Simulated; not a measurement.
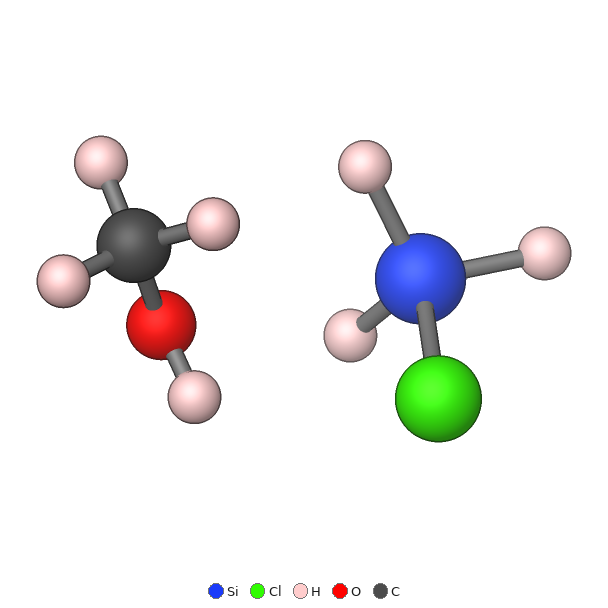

The picture shows a molecular structure as a ball-and-stick model. Every bond is drawn as one stick, whatever its order.

The computed structure is the end point of a PBE0-D4/def2-TZVP optimisation.

What does the picture show?

The species is CH₇ClOSi. Judged by distances it falls into 2 fragments: ClH3Si, CH4O. The point group is C1. Coordination: 1 Si tetrahedral; 1 O bent; 1 C tetrahedral.

Run time: a run of the PBE0-D4/def2-TZVP calculation behind this (11 atoms in its input) needed 1.9 min (wall time) on 4 threads of Arm Neoverse V2. The host was shared, and the program was a development build.
